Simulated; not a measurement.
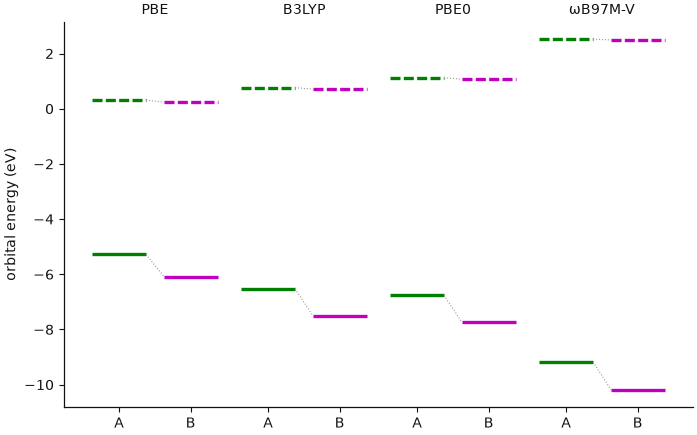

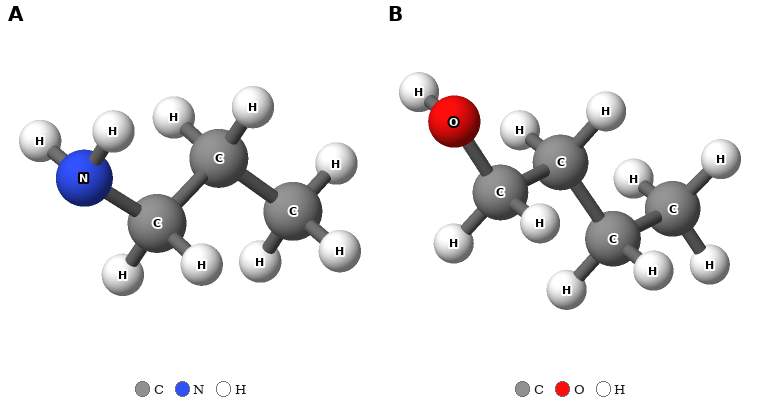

One change: A, C₃H₉N (SMILES CCCN), becomes B, C₄H₁₀O (SMILES CCCCO). NH₂ on C is replaced by CH₃O (bound through C). HOMO (solid) and LUMO (dashed) computed in def2-TZVPP at PBE0-D4/def2-TZVP geometries, both minima by their frequencies, gas phase. Empty levels above zero depend strongly on the basis.

What does the change do to HOMO and LUMO?

PBE: the HOMO falls by 0.80 eV, the LUMO falls by 0.07 eV, and the separation goes from 5.59 to 6.32 eV. B3LYP: the HOMO falls by 0.97 eV, the LUMO falls by 0.05 eV, and the separation goes from 7.30 to 8.21 eV. PBE0: the HOMO falls by 0.97 eV, the LUMO falls by 0.05 eV, and the separation goes from 7.89 to 8.81 eV. ωB97M-V: the HOMO falls by 1.00 eV, the LUMO falls by 0.03 eV, and the separation goes from 11.70 to 12.68 eV.

Do the functionals agree on the effect?

They agree on the direction for both levels; the HOMO shift lies between −1.00 and −0.80 eV and the LUMO shift between −0.07 and −0.03 eV, while the separations themselves differ by up to 6.4 eV between functionals.

Caveats: one conformer of each flexible molecule.
